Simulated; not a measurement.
**Run report: MgCoSeO, density-of-states calculation (part 1 of 4)**

System: MgCoSeO (P1, 24 atoms in the cell).
Method: DFT PBE, scalar-relativistic, plane waves, PAW, spin-polarised.

The structure was built on a prototype by a generator; it need not be a known phase. It belongs to a series of runs on one base structure; here: elements placed on the rock salt lattice with unlike neighbours, relaxed in part. Figures and captions count atoms from 1; the log counts them from 0 in places.

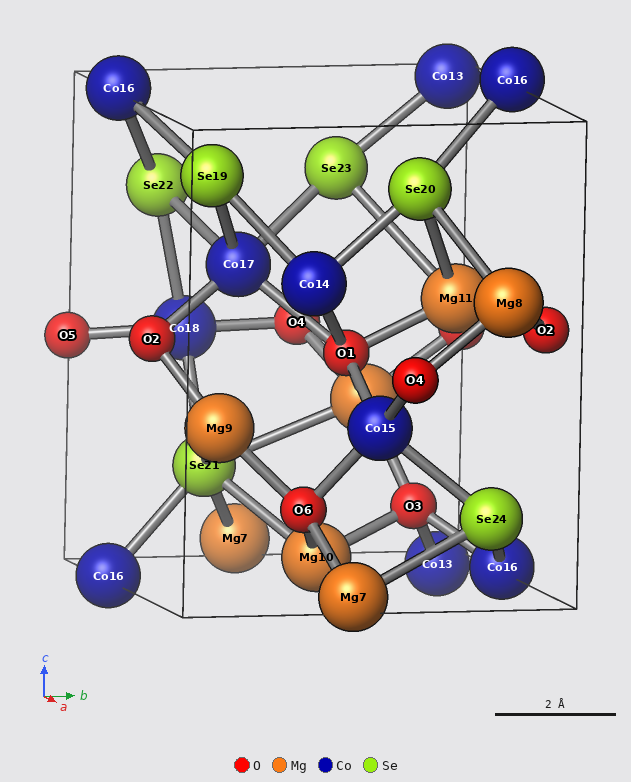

**Figure 1.** The structure as given in the input (ball-and-stick view of the cell of the calculation, set on other vectors, seen slightly off an axis; atoms are numbered from 1 in the order of the input). An atom can appear more than once, as a periodic image.

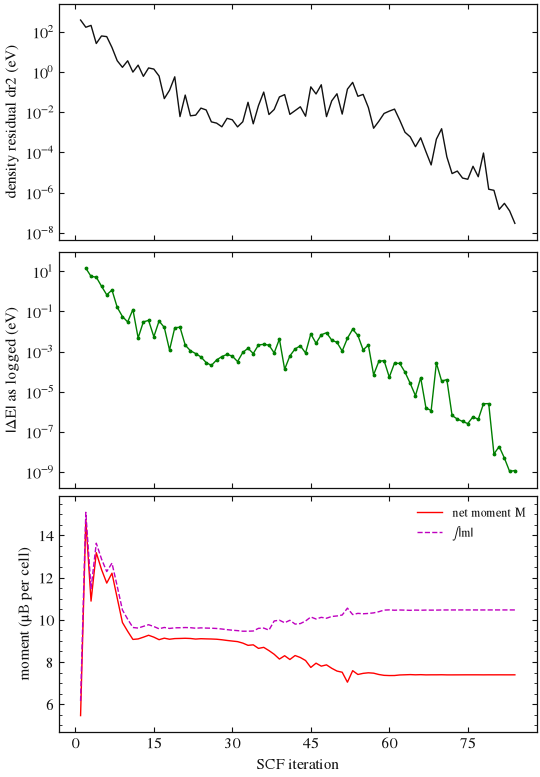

**Figure 2.** Convergence of the self-consistent field: density residual dr2, size of the energy change and magnetic moment against the SCF iteration. The residual falls unevenly and jumps up by a factor of two or more 27 times on the way down. The net moment goes from 5.5 to 7.4 μB per cell, with excursions between 5.5 and 14.7 on the way.

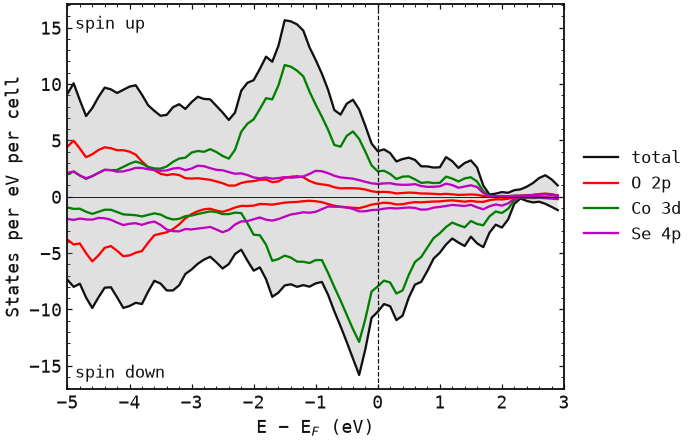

**Figure 3.** Density of states (projected on Löwdin-orthogonalised atomic shells), with energies from the Fermi level. There are states at the Fermi level: a metal at this level of theory.

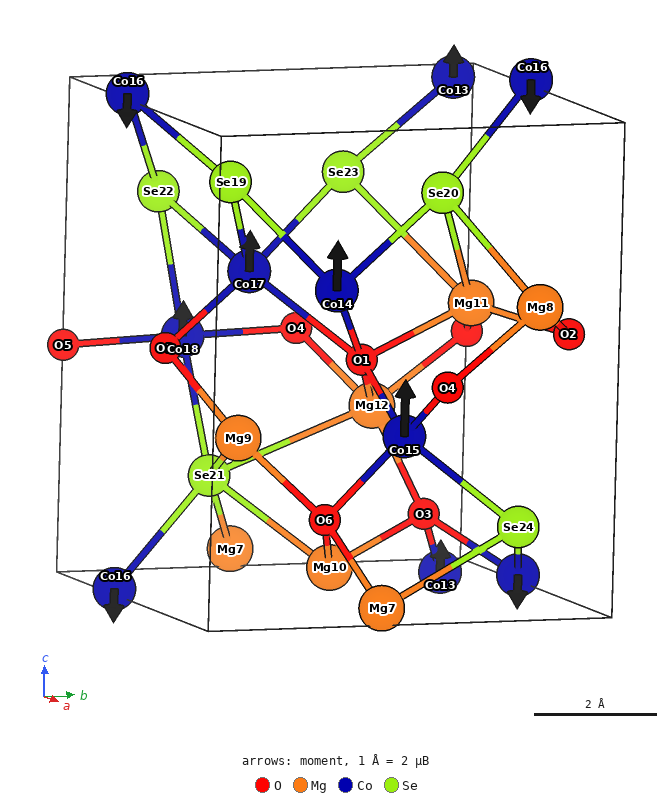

**Figure 4.** Magnetic moments of the sites as black arrows (ball-and-stick view of the cell of the calculation, set on other vectors, seen slightly off an axis; atoms are numbered from 1 in the order of the input); small moments hardly show. The run is collinear, so the axis drawn is arbitrary. Site moments: Co15 (1.95 μB); Co14 (1.71 μB); Co17 (1.41 μB); Co18 (1.22 μB); Co16 (−1.18 μB); Co13 (1.12 μB); O1 (0.16 μB), among others. They are counted near the atoms and needn't add up to the moment of the cell.

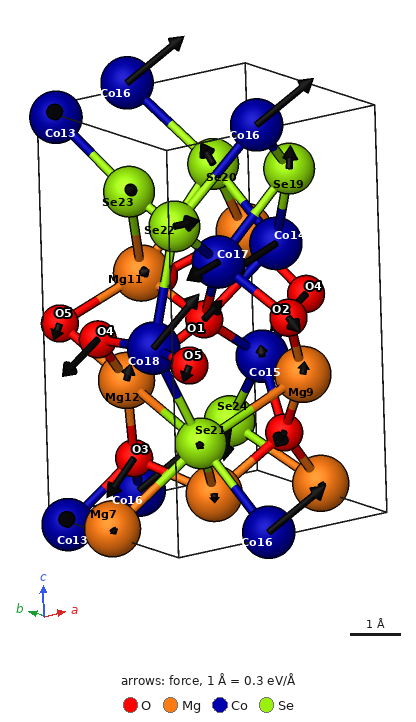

**Figure 5.** Forces on the atoms as black arrows (ball-and-stick view of the cell of the calculation, set on other vectors, seen slightly off an axis; atoms are numbered from 1 in the order of the input); the smallest are left out. The largest act on Co16 (0.47 eV/Å); Co18 (0.46 eV/Å); Co14 (0.42 eV/Å); O4 (0.38 eV/Å), among others. The geometry is not a stationary point of this energy.

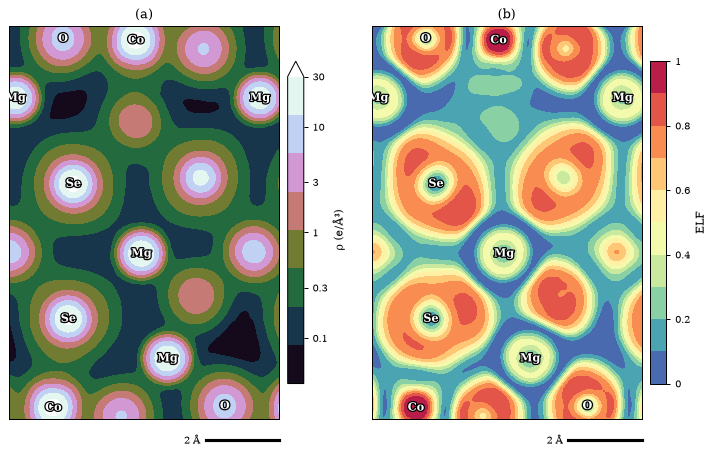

**Figure 6.** (a) valence pseudo-density; (b) electron localisation function on the (101) plane of the conventional cell of the magnetic structure. Co–O (1.98 Å): ρ is about 0.61 e/Å³ halfway; the ELF is about 0.20 at the midpoint; a polar contact without a shared pair, in a metal. Mg–O (2.03 Å): the density is about 0.39 e/Å³ at the midpoint; the ELF is about 0.35 at the midpoint; a polar contact without a shared pair, in a metal. Away from the nuclei the density in this plane falls to 0.04 e/Å³ at its lowest. The strong features right at Co lie inside the PAW spheres (semicore, d or f shells) and say nothing about bonding. Core electrons are frozen (PAW), so the fields are smoothed inside the atomic spheres.

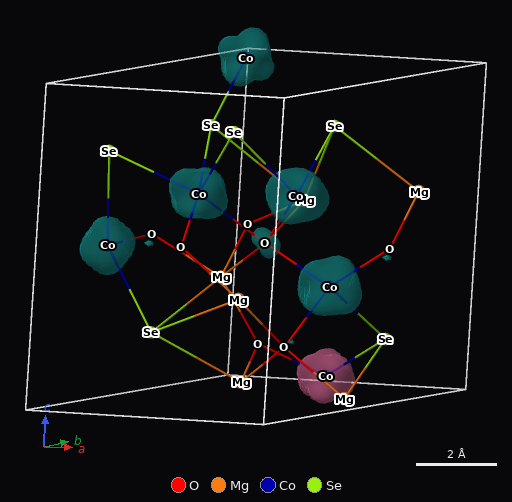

**Figure 7.** Isosurfaces of the spin density (up minus down) at +0.2 (teal) and −0.2 e/Å³ (pink), seen at an oblique angle. Sticks mark near contacts. The outline is the cell set on symmetry axes of the magnetic structure. The spin density sits on Co: −1.2 to +1.9 μB in one cell of 24 atoms: ferrimagnetic. The cell of the calculation (24 atoms) carries 7.4 μB net.

The input that produced these results follows, with the program's output.

### Input
```yaml
crystal:
  lattice:
    - [-4.943577, -4.437296, 0.067038]
    - [-0.033273, 4.40353, 4.834541]
    - [-4.968695, 4.529452, -4.92719]
  atoms:
    - { symbol: O, position: [0.5546625842, 0.5046792548, 0.4728518449] }
    - { symbol: O, position: [0.0349784065, 0.4203606524, 0.521095881] }
    - { symbol: O, position: [0.7966994309, 0.7107629043, 0.1299985457] }
    - { symbol: O, position: [0.5783160804, 0.0006570805, 0.4765587152] }
    - { symbol: O, position: [0.9769853694, 0.9355994125, 0.4672675364] }
    - { symbol: O, position: [0.3761673011, 0.2482073104, 0.1847907265] }
    - { symbol: Mg, position: [0.4439243614, 0.0397946754, 0.029797087] }
    - { symbol: Mg, position: [0.8481100958, 0.1215602863, 0.6165767319] }
    - { symbol: Mg, position: [0.1676092689, 0.2785769207, 0.3523800909] }
    - { symbol: Mg, position: [0.493686791, 0.5188883731, 0.0530965194] }
    - { symbol: Mg, position: [0.8620065556, 0.6093198837, 0.5665104585] }
    - { symbol: Mg, position: [0.6944453831, 0.7986082808, 0.341348672] }
    - { symbol: Co, position: [0.9327357704, 0.9520259153, 0.9798931582], spin: 3.0 }
    - { symbol: Co, position: [0.3921576498, 0.2514615306, 0.6476491056], spin: 3.0 }
    - { symbol: Co, position: [0.5608073258, 0.2295259489, 0.3509358687], spin: 3.0 }
    - { symbol: Co, position: [0.9835376977, 0.5765579561, 0.0172367611], spin: 3.0 }
    - { symbol: Co, position: [0.3000806608, 0.5844505719, 0.6490065108], spin: 3.0 }
    - { symbol: Co, position: [0.268558143, 0.9255071431, 0.4785719035], spin: 3.0 }
    - { symbol: Se, position: [0.1495730171, 0.3258013587, 0.8647865307] }
    - { symbol: Se, position: [0.6885059262, 0.3578700989, 0.8241385043] }
    - { symbol: Se, position: [0.2634937025, 0.7149897943, 0.2217671358] }
    - { symbol: Se, position: [0.176227342, 0.8655032064, 0.780343213] }
    - { symbol: Se, position: [0.612042244, 0.8099712424, 0.8143969084] }
    - { symbol: Se, position: [0.8456200997, 0.2200395216, 0.1611467501] }
basis:
  ecutwfc: 420
kpoints:
  mp_grid: { grid: [5, 5, 4] }
hamiltonian:
  xc: pbe
scf:
  occupations: { method: gaussian, width: 0.1 }
  lower_state_search: "off"
  n_extra_bands: 21
output:
  forces: true
  stress: true
  eigenvalues: true
  populations: true
  dos:
    method: { smearing: { sigma: 0.1, scheme: gaussian } }
    projected: true
    de: 0.02
  write_density: true
  write_potential: true
  elf: true
  volumetric_format: npy
magnetization:
  spin_polarized: true
```

Command:
```bash
dft run input.yaml --threads 4 --pin off --max-ram 9216MiB --backend cpu --events-out ev --progress --plain --runs-dir out
```

### The program's output
```
Warning: the band count 168 (scf.n_extra_bands) hosts the net moment |M| = 18.0000 μB (N_el = 294) but caps the reachable moment at 2·n_bands − N_el = 42.0000 μB, below the 188 bands that the automatic rule leaves for it — a moment growing past the seed, or the majority channel's smearing tail, pins there with fewer empty majority states than that count leaves; raise or omit scf.n_extra_bands unless the cap is intended
scf.n_extra_bands = 21 over 147 filled bands (N_el = 294.0): the run solves 168 bands
Engine: dft, x86_64-unknown-linux-gnu
Pseudopotentials: kind: paw
Pseudopotential: O, paw, valence charge 6, recommended cutoff 420 eV (normal), O.paw
Pseudopotential: Mg, paw, valence charge 10, recommended cutoff 420 eV (normal), Mg.paw
Pseudopotential: Co, paw, valence charge 17, recommended cutoff 420 eV (normal), Co.paw
Pseudopotential: Se, paw, valence charge 16, recommended cutoff 420 eV (normal), Se.paw
Functional definition: PBE
  parameter kappa = 0.804
  parameter beta = 0.06672455060314922
  exchange = pbe_x(kappa = kappa, mu = beta*pi^2/3)
  correlation = pbe_c(beta = beta)
Crystal: 24 atoms, lattice volume = 324.289 Å³
Basis set: ecut = 420 eV, 6325 PW (Γ), exchange–correlation on 90×90×120 points (8 copies of the dense FFT grid, shifted against one another)
Bands: 168, of which v1, the nominal top of the filled ones, is band 147 counted from 1 (146 counted from 0)
Symmetry: 1 space group operations
Space group: P1 (ITA 1), of the structure as read, at distance tolerance 6.9e-5 Å
Magnetic group: BNS 1.1 (UNI 1), of the structure as read, at distance tolerance 6.9e-5 Å
k-points: 51 of 100 (time reversal used)
Non-local potential: O, projectors of the file, l = 0: 2, l = 1: 2, l = 2: 1
Non-local potential: Mg, projectors of the file, l = 0: 3, l = 1: 2, l = 2: 1
Non-local potential: Co, projectors of the file, l = 0: 3, l = 1: 2, l = 2: 3, l = 3: 1
Non-local potential: Se, projectors of the file, l = 0: 2, l = 1: 2, l = 2: 3, l = 3: 1
PAW form: soft (Blöchl's): semilocal exchange-correlation on the pseudo side does not see the compensation charge
PAW one-centre angular grid: O, 110 points (default); XC on 64 Gauss nodes
PAW one-centre angular grid: Mg, 110 points (default); XC on 64 Gauss nodes
PAW one-centre angular grid: Co, 590 points (default); XC on 64 Gauss nodes
PAW one-centre angular grid: Se, 590 points (default); XC on 64 Gauss nodes
Initial density: superposition of atomic densities (chi_scale 0.1, normalization cell, long waves kept (reshape's long-wave potential 0.94 eV rms))
Starting moments: Σ|m| = 18 μB on 6 of 24 sites
Initial wavefunctions: pseudopotential atomic-orbital guess
Functional: x = pbe(κ = 0.804, μ = 0.2195149727645171), c = pbe(β = 0.06672455060314922)
```

Cost: the PBE single point behind this (24 atoms in its input) took 6 min of wall time on 4 threads of AMD EPYC 9R45 (Zen 5), with a peak memory of 4.2 GiB. The machine was shared, so the time is rough. The program was a development build.
